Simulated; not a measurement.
## linear Cr chain under tension and compression

Aim: how do moment and conductance of the linear Cr chain follow its length?

Method: DFT PBE, plane waves, PAW; relaxation of a chain's period, in the first sound run; inputs show where later runs differ.

## Step 1: Set-up

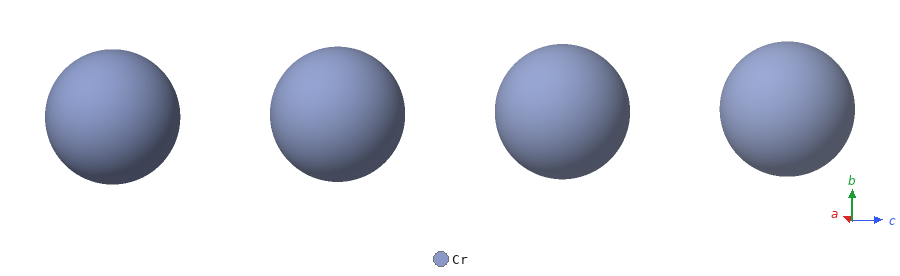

Start, viewed from the side, with the c axis across the page; chromium light blue. 1×1×3 cells are drawn. Some periodic images of atoms are drawn too.

The cell holds 1 atom: 1 Cr. Its edges and angles: a = 7.500 Å, b = 7.500 Å, c = 2.585 Å, α = 90.0°, β = 90.0°, γ = 90.0°. Vacuum lies along a and b. The structure's axis is c.

## Step 2: Relaxing the period

Band widths follow the bond lengths, so the chain is relaxed first. The atoms and the third cell vector are free; the box across stays fixed as vacuum. Moments are seeded so that a magnetic state can form if it lies lower. A Fermi-Dirac smearing is set since the result may be a metal. The pressure printed is a third of the stress's trace over the whole box, vacuum included; only the stress along the axis is relaxed.

input.yaml reads:

```yaml
crystal:
  lattice:
    - [7.5, 0.0, 0.0]
    - [0.0, 7.5, 0.0]
    - [0.0, 0.0, 2.5854]
  atoms:
    - { symbol: Cr, position: [0.5, 0.5, 0.0], spin: 5.0 }
magnetization:
  spin_polarized: true
kpoints:
  mp_grid: { grid: [1, 1, 31] }
scf:
  occupations: { method: fermi_dirac, width: 0.05 }
hamiltonian:
  xc: pbe
relax:
  cell: { fix: [a, b, alpha, beta, gamma] }
  max_steps: 60
```

On the command line:

```console
$ dft run input.yaml --threads 4 --pin off --max-ram 8192MiB --backend cpu --events-out ev --progress --plain --runs-dir out
```

Numbers of over 12 decimals in the logs are rounded to 6 here.

Output:

```text
Engine: dft, aarch64-unknown-linux-gnu
Pseudopotentials: kind: paw
Pseudopotential: Cr, paw, valence charge 14, recommended cutoff 420 eV (normal), Cr.paw
Functional definition: PBE
  parameter kappa = 0.804
  parameter beta = 0.066725
  exchange = pbe_x(kappa = kappa, mu = beta*pi^2/3)
  correlation = pbe_c(beta = beta)
Crystal: 1 atoms, lattice volume = 145.429 Å³
Basis set: ecut = 420 eV, 2857 PW (Γ), exchange–correlation on 108×108×36 points (8 copies of the dense FFT grid, shifted against one another)
Bands: 14, of which v1, the nominal top of the filled ones, is band 7 counted from 1 (6 counted from 0)
Symmetry: 16 space group operations
Space group: P4/mmm (ITA 123), of the structure as read, at distance tolerance 5.3e-5 Å
Magnetic group: BNS 123.339 (UNI 999), of the structure as read, at distance tolerance 5.3e-5 Å
k-points: 16 of 31
Non-local potential: Cr, projectors of the file, l = 0: 3, l = 1: 2, l = 2: 3, l = 3: 1
PAW form: soft (Blöchl's): semilocal exchange-correlation on the pseudo side does not see the compensation charge
PAW one-centre angular grid: Cr, 590 points (default); XC on 64 Gauss nodes
Initial density: superposition of atomic densities (neutral atoms: chi_scale 0, normalization atom)
Starting moments: Σ|m| = 5 μB on 1 of 1 site
Initial wavefunctions: pseudopotential atomic-orbital guess
Functional: x = pbe(κ = 0.804, μ = 0.219515), c = pbe(β = 0.066725)
iter 1 solved again at ethr=5.38e-4 eV; its pass at ethr=3.10e-3 eV (dr2=7.53e-2 eV) is discarded
SCF iter   1: F=—  HF=-3374.185633 eV  |F-HF|=—  |Δ(HF+E_count)|=         —  Δρ=5.93e-3 (↑5.93e-3 ↓3.95e-3)  dr2=7.71e-2  dr2_m=1.71e-2  M=5.076 μB ∫|m|=5.076 μB  β_m=0.30  ethr=5.38e-4  ⟨swp⟩=1.0  Hψ=2964  notcnv=0
Mixer restart at iter 1: flushing history
preconditioner: auto → LDOS  [metal: Δε(μ)=0.058 eV  Ē_g=5.233 eV  σ=0.050 eV  W_gap=0.28  n_scr=12 (ndim 8)  ℏωp=7.5 eV  f_vac=0.637  D(μ)=1.64/eV (n_scr^D=8)]
spin=Collinear: LDOS preconditioning applied to the charge; magnetization (m = ρ↑ − ρ↓) channel mixes plain (no charge-response kernel on spin).
SCF iter   2: F=—  HF=-3374.226298 eV  |F-HF|=—  |Δ(HF+E_count)|=         —  Δρ=5.65e-3 (↑5.65e-3 ↓3.52e-3)  dr2=5.15e-2  dr2_m=1.69e-2  M=5.050 μB ∫|m|=5.051 μB  β_m=0.30  ethr=5.38e-4  ⟨swp⟩=2.0  Hψ=642  notcnv=0
Mixer restart at iter 2: flushing history
SCF iter   3: F=—  HF=-3374.239680 eV  |F-HF|=—  |Δ(HF+E_count)|=   1.34e-2  Δρ=3.79e-3 (↑3.79e-3 ↓2.67e-3)  dr2=2.52e-2  dr2_m=8.41e-3  M=5.053 μB ∫|m|=5.053 μB  β_m=0.62  ethr=3.68e-4  ⟨swp⟩=2.0  Hψ=649  notcnv=0
SCF iter   4: F=—  HF=-3374.261692 eV  |F-HF|=—  |Δ(HF+E_count)|=   2.20e-2  Δρ=1.53e-3 (↑1.53e-3 ↓7.31e-4)  dr2=1.84e-3  dr2_m=1.44e-3  M=5.042 μB ∫|m|=5.042 μB  β_m=0.62  ethr=1.80e-4  ⟨swp⟩=2.4  Hψ=787  notcnv=0
SCF iter   5: F=—  HF=-3374.263517 eV  |F-HF|=—  |Δ(HF+E_count)|=   1.83e-3  Δρ=3.69e-4 (↑3.69e-4 ↓2.57e-4)  dr2=8.40e-5  dr2_m=1.06e-4  M=5.041 μB ∫|m|=5.041 μB  β_m=0.81  ethr=1.31e-5  ⟨swp⟩=2.5  Hψ=940  notcnv=0
SCF iter   6: F=—  HF=-3374.263808 eV  |F-HF|=—  |Δ(HF+E_count)|=   2.91e-4  Δρ=3.79e-5 (↑3.79e-5 ↓3.19e-5)  dr2=2.16e-6  dr2_m=9.96e-7  M=5.039 μB ∫|m|=5.040 μB  β_m=0.84  ethr=6.00e-7  ⟨swp⟩=2.1  Hψ=801  notcnv=0
SCF iter   7: F=—  HF=-3374.263818 eV  |F-HF|=—  |Δ(HF+E_count)|=   9.80e-6  Δρ=2.12e-5 (↑2.12e-5 ↓5.40e-6)  dr2=5.59e-7  dr2_m=1.73e-7  M=5.039 μB ∫|m|=5.040 μB  β_m=0.92  ethr=1.54e-8  ⟨swp⟩=2.0  Hψ=834  notcnv=0
SCF iter   8: F=—  HF=-3374.263819 eV  |F-HF|=—  |Δ(HF+E_count)|=   6.34e-7  Δρ=5.93e-6 (↑5.93e-6 ↓2.26e-6)  dr2=5.86e-8  dr2_m=1.09e-8  M=5.039 μB ∫|m|=5.040 μB  β_m=0.96  ethr=3.99e-9  ⟨swp⟩=2.0  Hψ=552  notcnv=0
SCF iter   9: F=-3374.263819 eV  HF=-3374.263819 eV  |F-HF|=2.44e-10  |Δ(HF+E_count)|=   4.77e-8  Δρ=5.55e-7 (↑5.55e-7 ↓2.51e-7)  dr2=1.06e-10  dr2_m=1.98e-10  M=5.039 μB ∫|m|=5.040 μB  ethr=4.19e-10  ⟨swp⟩=2.0  Hψ=1397  notcnv=0
SCF 1 converged in 9 iterations: F = -3374.263819 eV  dr2 = 1.06e-10
  greatest PAW one-centre occupation: 1.000 electrons in one spin orbital (limit 2), on the Cr atom at site 0 (counted from 0), in its partial waves of l = 0
relax step   1: F+E_penalty+E_count = -3374.26381871 eV  Δ(F+E_penalty+E_count) = +0.000e0 eV  max|allowed force component| = 0.000e0 eV/Å  Δτ_max = 0.0000 Å  P = +0.627 GPa  Ω = 145.429 Å³  fix = [a, b, alpha, beta, gamma]  reactions: a -0.183, b -0.183 GPa  (9 SCF iters, dr2 threshold 1.00e-7 eV, accepted)
Crystal: 1 atoms, lattice volume = 150.926 Å³
Basis set: ecut = 420 eV, 3017 PW (Γ), exchange–correlation on 108×108×36 points (8 copies of the dense FFT grid, shifted against one another)
Initial density: handed on by an earlier stage of this run
Starting moments: Σ|m| = 5 μB on 1 of 1 site; this step starts from the density that it was given
Initial wavefunctions: those handed on with the density
iter 1 solved again at ethr=1.12e-5 eV; its pass at ethr=3.10e-3 eV (dr2=1.56e-3 eV) is discarded
SCF iter   1: F=—  HF=-3374.315388 eV  |F-HF|=—  |Δ(HF+E_count)|=         —  Δρ=2.38e-3 (↑2.38e-3 ↓1.60e-3)  dr2=1.73e-3  dr2_m=5.20e-3  M=5.067 μB ∫|m|=5.067 μB  β_m=0.30  ethr=1.12e-5  ⟨swp⟩=2.0  Hψ=2919  notcnv=0
preconditioner: auto → none  [insulator: Δε(μ)=0.115 eV  Ē_g=4.963 eV  σ=0.050 eV  W_gap=0.52  n_scr=12 (ndim 8)  ℏωp=7.4 eV  f_vac=0.665  D(μ)=1.56/eV (n_scr^D=8)  ε∞_Penn≈3.2]
SCF iter   2: F=—  HF=-3374.315865 eV  |F-HF|=—  |Δ(HF+E_count)|=   4.77e-4  Δρ=1.40e-3 (↑1.40e-3 ↓1.16e-3)  dr2=4.14e-4  dr2_m=2.17e-3  M=5.064 μB ∫|m|=5.065 μB  β_m=0.50  ethr=1.12e-5  ⟨swp⟩=2.4  Hψ=684  notcnv=0
SCF iter   3: F=—  HF=-3374.316943 eV  |F-HF|=—  |Δ(HF+E_count)|=   1.08e-3  Δρ=5.41e-4 (↑5.41e-4 ↓3.09e-4)  dr2=1.32e-4  dr2_m=2.31e-4  M=5.059 μB ∫|m|=5.060 μB  β_m=0.49  ethr=2.96e-6  ⟨swp⟩=2.0  Hψ=804  notcnv=0
SCF iter   4: F=—  HF=-3374.316988 eV  |F-HF|=—  |Δ(HF+E_count)|=   4.52e-5  Δρ=5.86e-5 (↑5.86e-5 ↓4.53e-5)  dr2=4.51e-6  dr2_m=2.82e-6  M=5.056 μB ∫|m|=5.057 μB  β_m=0.75  ethr=9.43e-7  ⟨swp⟩=2.5  Hψ=738  notcnv=0
SCF iter   5: F=—  HF=-3374.317018 eV  |F-HF|=—  |Δ(HF+E_count)|=   3.05e-5  Δρ=1.77e-5 (↑1.77e-5 ↓1.17e-5)  dr2=2.07e-7  dr2_m=2.44e-7  M=5.055 μB ∫|m|=5.055 μB  β_m=0.87  ethr=3.22e-8  ⟨swp⟩=2.2  Hψ=764  notcnv=0
SCF iter   6: F=—  HF=-3374.317023 eV  |F-HF|=—  |Δ(HF+E_count)|=   4.59e-6  Δρ=9.64e-6 (↑9.64e-6 ↓2.87e-6)  dr2=1.56e-7  dr2_m=4.03e-8  M=5.054 μB ∫|m|=5.054 μB  β_m=0.94  ethr=1.48e-9  ⟨swp⟩=2.4  Hψ=747  notcnv=0
[...]
SCF 3 converged in 6 iterations: F = -3374.330562 eV  dr2 = 2.85e-9
relax step   3: F+E_penalty+E_count = -3374.33056228 eV  Δ(F+E_penalty+E_count) = -1.354e-2 eV  max|allowed force component| = 0.000e0 eV/Å  Δτ_max = 0.0000 Å  P = -0.058 GPa  Ω = 154.820 Å³  energy of the carried Pulay correction = -2.632e-4 eV  fix = [a, b, alpha, beta, gamma]  reactions: a -0.196, b -0.196 GPa  (6 SCF iters, dr2 threshold 1.00e-7 eV, accepted)
[...]
relax step   4: F+E_penalty+E_count = -3374.33144353 eV  Δ(F+E_penalty+E_count) = -8.813e-4 eV  max|allowed force component| = 0.000e0 eV/Å  Δτ_max = 0.0000 Å  P = -0.133 GPa  Ω = 156.203 Å³  energy of the carried Pulay correction = -2.999e-4 eV  fix = [a, b, alpha, beta, gamma]  reactions: a -0.198, b -0.198 GPa  (6 SCF iters, dr2 threshold 1.00e-7 eV, accepted)
Basis set: ecut = 420 eV, 3105 PW (Γ), exchange–correlation on 108×108×40 points (8 copies of the dense FFT grid, shifted against one another)
Initial wavefunctions: pseudopotential atomic-orbital guess (no wavefunctions were taken with the density)
iter 1 solved again at ethr=6.82e-7 eV; its pass at ethr=3.10e-3 eV (dr2=9.55e-5 eV) is discarded
SCF iter   1: F=—  HF=-3374.329181 eV  |F-HF|=—  |Δ(HF+E_count)|=         —  Δρ=1.83e-4 (↑1.83e-4 ↓7.65e-5)  dr2=6.85e-5  dr2_m=5.62e-6  M=5.080 μB ∫|m|=5.081 μB  β_m=0.65  ethr=6.82e-7  ⟨swp⟩=3.2  Hψ=3467  notcnv=0
preconditioner: auto → LDOS  [metal: Δε(μ)=0.078 eV  Ē_g=4.799 eV  σ=0.050 eV  W_gap=0.37  n_scr=8 (ndim 8)  ℏωp=7.3 eV  f_vac=0.660  D(μ)=1.75/eV (n_scr^D=8)]
spin=Collinear: LDOS preconditioning applied to the charge; magnetization (m = ρ↑ − ρ↓) channel mixes plain (no charge-response kernel on spin).
SCF iter   2: F=—  HF=-3374.331826 eV  |F-HF|=—  |Δ(HF+E_count)|=   2.64e-3  Δρ=6.37e-5 (↑6.37e-5 ↓4.13e-5)  dr2=6.68e-6  dr2_m=6.61e-7  M=5.081 μB ∫|m|=5.081 μB  β_m=0.47  ethr=4.89e-7  ⟨swp⟩=2.2  Hψ=736  notcnv=0
SCF iter   3: F=—  HF=-3374.332306 eV  |F-HF|=—  |Δ(HF+E_count)|=   4.79e-4  Δρ=3.61e-5 (↑3.61e-5 ↓2.50e-5)  dr2=4.04e-6  dr2_m=3.30e-7  M=5.081 μB ∫|m|=5.082 μB  β_m=0.74  ethr=4.77e-8  ⟨swp⟩=2.2  Hψ=724  notcnv=0
SCF iter   4: F=—  HF=-3374.332755 eV  |F-HF|=—  |Δ(HF+E_count)|=   4.49e-4  Δρ=2.09e-5 (↑2.09e-5 ↓5.09e-6)  dr2=8.02e-7  dr2_m=1.09e-7  M=5.081 μB ∫|m|=5.082 μB  β_m=0.62  ethr=2.89e-8  ⟨swp⟩=2.6  Hψ=758  notcnv=0
SCF iter   5: F=—  HF=-3374.332762 eV  |F-HF|=—  |Δ(HF+E_count)|=   7.48e-6  Δρ=4.01e-6 (↑4.01e-6 ↓2.28e-6)  dr2=1.01e-7  dr2_m=3.60e-9  M=5.082 μB ∫|m|=5.082 μB  β_m=0.77  ethr=5.73e-9  ⟨swp⟩=2.5  Hψ=747  notcnv=0
SCF iter   6: F=—  HF=-3374.332763 eV  |F-HF|=—  |Δ(HF+E_count)|=   6.68e-7  Δρ=2.09e-6 (↑2.09e-6 ↓5.07e-7)  dr2=5.20e-9  dr2_m=1.49e-9  M=5.082 μB ∫|m|=5.082 μB  β_m=0.79  ethr=7.25e-10  ⟨swp⟩=1.8  Hψ=548  notcnv=0
SCF iter   7: F=—  HF=-3374.332763 eV  |F-HF|=—  |Δ(HF+E_count)|=   1.14e-7  Δρ=5.74e-7 (↑5.74e-7 ↓5.63e-7)  dr2=1.11e-9  dr2_m=2.03e-10  M=5.081 μB ∫|m|=5.082 μB  β_m=0.75  ethr=3.71e-11  ⟨swp⟩=1.8  Hψ=553  notcnv=0
SCF iter   8: F=—  HF=-3374.332763 eV  |F-HF|=—  |Δ(HF+E_count)|=   1.58e-9  Δρ=3.17e-7 (↑2.79e-7 ↓3.17e-7)  dr2=3.05e-11  dr2_m=1.12e-10  M=5.081 μB ∫|m|=5.082 μB  β_m=0.88  ethr=7.95e-12  ⟨swp⟩=1.8  Hψ=495  notcnv=0
SCF iter   9: F=—  HF=-3374.332776 eV  |F-HF|=—  |Δ(HF+E_count)|=   1.30e-5  Δρ=6.00e-7 (↑6.00e-7 ↓4.39e-7)  dr2=3.18e-9  dr2_m=1.32e-10  M=5.081 μB ∫|m|=5.082 μB  β_m=0.88  ethr=1.00e-12  ⟨swp⟩=4.3  Hψ=1124  notcnv=0
SCF iter  10: F=—  HF=-3374.332776 eV  |F-HF|=—  |Δ(HF+E_count)|=   1.13e-9  Δρ=5.82e-7 (↑5.82e-7 ↓4.31e-7)  dr2=2.99e-9  dr2_m=1.24e-10  M=5.081 μB ∫|m|=5.082 μB  β_m=0.62  ethr=1.00e-12  ⟨swp⟩=1.5  Hψ=463  notcnv=0
SCF iter  11: F=—  HF=-3374.332776 eV  |F-HF|=—  |Δ(HF+E_count)|=   2.01e-8  Δρ=4.28e-7 (↑4.28e-7 ↓2.23e-7)  dr2=1.01e-9  dr2_m=8.64e-11  M=5.081 μB ∫|m|=5.082 μB  β_m=0.67  ethr=1.00e-12  ⟨swp⟩=2.8  Hψ=743  notcnv=0
SCF iter  12: F=—  HF=-3374.332776 eV  |F-HF|=—  |Δ(HF+E_count)|=   1.45e-9  Δρ=3.08e-7 (↑3.08e-7 ↓2.33e-7)  dr2=8.03e-10  dr2_m=3.59e-11  M=5.081 μB ∫|m|=5.082 μB  β_m=0.73  ethr=1.00e-12  ⟨swp⟩=2.8  Hψ=683  notcnv=0
SCF iter  13: F=—  HF=-3374.332776 eV  |F-HF|=—  |Δ(HF+E_count)|=   5.81e-9  Δρ=1.70e-7 (↑1.70e-7 ↓1.17e-7)  dr2=2.40e-10  dr2_m=8.35e-12  M=5.081 μB ∫|m|=5.082 μB  β_m=0.86  ethr=1.00e-12  ⟨swp⟩=2.9  Hψ=712  notcnv=0
SCF iter  14: F=—  HF=-3374.332776 eV  |F-HF|=—  |Δ(HF+E_count)|=   1.79e-9  Δρ=5.49e-8 (↑5.49e-8 ↓3.84e-8)  dr2=2.68e-11  dr2_m=9.04e-13  M=5.081 μB ∫|m|=5.082 μB  β_m=0.93  ethr=1.00e-12  ⟨swp⟩=1.8  Hψ=546  notcnv=0
SCF iter  15: F=-3374.332776 eV  HF=-3374.332776 eV  |F-HF|=8.64e-12  |Δ(HF+E_count)|=  2.05e-10  Δρ=1.34e-8 (↑1.34e-8 ↓9.18e-9)  dr2=1.46e-12  dr2_m=5.31e-14  M=5.081 μB ∫|m|=5.082 μB  ethr=1.00e-12  ⟨swp⟩=3.3  Hψ=1490  notcnv=0
SCF 5 converged in 15 iterations: F = -3374.332776 eV  dr2 = 1.46e-12
relax step   5: F+E_penalty+E_count = -3374.33277627 eV  Δ(F+E_penalty+E_count) = -1.333e-3 eV  max|allowed force component| = 0.000e0 eV/Å  Δτ_max = 0.0000 Å  P = -0.111 GPa  Ω = 156.203 Å³  fix = [a, b, alpha, beta, gamma]  reactions: a -0.190, b -0.190 GPa  stress off target by 4.72e-2 GPa on what of the cell is left free  SCF on the basis re-selected at this cell (its energy is not comparable with the rows above)  (15 SCF iters)
basis re-selected at this cell: Δ(F+E_penalty+E_count) = -1.333e-3 eV, ΔP = +0.022 GPa vs the last step (what re-selecting the basis moved, of the pressure what is left beyond the Pulay correction that the steps carried, after the strain that the cell walked since its last selection, with what the two solves' SCF thresholds leave and, on support functions, any second-order correction that the steps lacked; it is no measure of the basis error at this ecutwfc). The dense FFT grid was sized anew with the basis: this SCF ran on 54×54×20 points, the steps before it on 54×54×18, so part of this shift can come from that change (see relax.cell in the input reference). [rest of the remark cut]
SCF converged after 15 iterations
Magnetization: 5.0814 μB (9.5407 up, 4.4593 down)
Absolute magnetization: 5.0818 μB (∫|ρ↑−ρ↓|, with the PAW one-centre terms)
Spin contamination: 0.0022 ħ² per cell (⟨S²⟩ above its minimum at these occupations)
Per-site moments (μB) at R_I (Å): [(4.177048, 1.145488)]
Free energy (F): -3374.332776 eV
Harris-Foulkes:  -3374.332776 eV  (|F-HF|=8.64e-12)
Internal energy: -3374.319086 eV  (E = F + TS)
E sigma→0 (E₀):  -3374.325931 eV
Entropy (-TS):   -0.013690 eV (-13.690 meV/atom)
Fermi energy:    -2.048805 eV
--- Per-component energies (eV) ---
  E_band       = -423.008271
  E_kinetic    = 340.568863
  E_local      = -3623.589023  (includes V_loc(G=0)·N_el)
  E_nonlocal   = 89.905956
  E_hartree    = 1596.977280
  E_xc         = -134.575237
  E_vxc        = -171.172154  (∫ρ·V_xc dr)
  E_paw        = -1203.620213  (= ΣΔE_a)
  E_vpaw       = -252.676884  (= ΣTr[D̂ρ^β])
  E_aug_tail   = 0.000377  (compensation charges beyond the density's cutoff)
  E_ewald      = -439.987090
  E_smearing   = -0.013690  (= −TS)
  E_closure    = -0.000000  (closes the sum)
  Σ components = -3374.332776   (vs F -3374.332776, Δ=0.00e0)
--- Forces (eV/Å), atoms counted from 1 ---
  atom   1  Cr     0.00000000     0.00000000     0.00000000
  max |Σ_I F_I| component: 7.57e-29 eV/Å
--- Stress (GPa, compression-positive) ---
       -0.190293       0.000000       0.000000
        0.000000      -0.190293       0.000000
        0.000000       0.000000       0.047238
  P = ⅓ Tr σ = -0.1111 GPa (-1.111 kbar)
--- Relaxed structure (4 steps of the walk, 4 accepted, 1 SCFs on fresh bases) ---
  F+E_penalty+E_count = -3374.33277627 eV   max|allowed force component| = 0.000e0 eV/Å   (the final SCF, on the basis selected at the relaxed cell)
  cell:  # Å, volume = 156.2029 Å³
    - [7.5, 0.0, 0.0]
    - [0.0, 7.5, 0.0]
    - [0.0, 0.0, 2.776940]
  atoms:
    - { symbol: Cr, position: [0.5, 0.5, 0.0] }
```

Elapsed: 7.3 s, on 4 threads of Arm Neoverse V1, shared host; peak memory 0.43 GiB; 25 s of CPU time.

The steps of the relaxation:

| step | energy less that of the first step (eV) | largest force component (eV/Å) | pressure (GPa) | volume (Å³) |
| --- | --- | --- | --- | --- |
| 1 | 0.0000 | 0.0000 | 0.63 | 145.43 |
| 2 | -0.0532 | 0.0000 | 0.18 | 150.93 |
| 3 | -0.0667 | 0.0000 | -0.06 | 154.82 |
| 4 | -0.0676 | 0.0000 | -0.13 | 156.20 |
| 5* | -0.0690 | 0.0000 | -0.11 | 156.20 |

Relaxation steps marked * repeat the geometry before them on a plane-wave basis chosen anew for their cell, so energy and pressure can jump there.

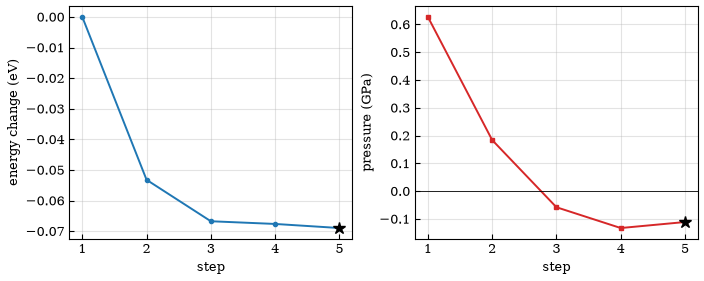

Energy and pressure along the relaxation. Stars mark steps on a basis chosen anew.

| cell as run | before | after | change |
| --- | --- | --- | --- |
| c (Å) | 2.585 | 2.777 | +7.4 % |

Final coordinates:

```xyz
1
Lattice="7.5000 0.0000 0.0000 0.0000 7.5000 0.0000 0.0000 0.0000 2.7769" Properties=species:S:1:pos:R:3
Cr    3.7500    3.7500    0.0000
```

This step gave:

- energy at zero smearing: -3374.3259 eV
- total moment: 5.081 μB
- absolute moment: 5.082 μB
- cell length along the wire: 2.777 Å

Site moment by atom:

| atom | site moment (μB) |
| --- | --- |
| Cr1 | 4.18 |

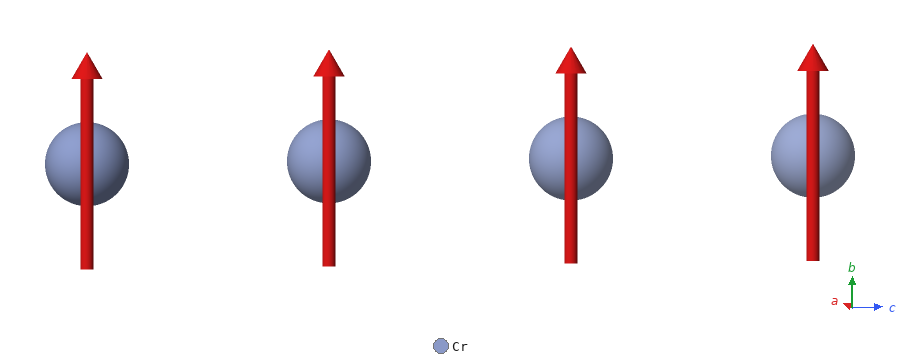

Site moment as arrows, the longest 4.18 μB. Up and down stand for the sign. Arrows give size and sign along the axis of quantisation, drawn up and down the page. 1×1×3 cells are drawn. Some periodic images of atoms are drawn too.

The cell's length comes to 2.777 Å with an absolute moment of 5.08 μB a cell.

[end of part 1 of 3]

[Logs are printed without paths, hosts, clocks, repeated set-up lines and the standing remarks that a program may print on its own settings, such as how far it seeks lower states.]

[Hosts, paths, dates, database ids (printed as entryN), source tags and the programs' standing remarks are cut or masked in the printed files.]
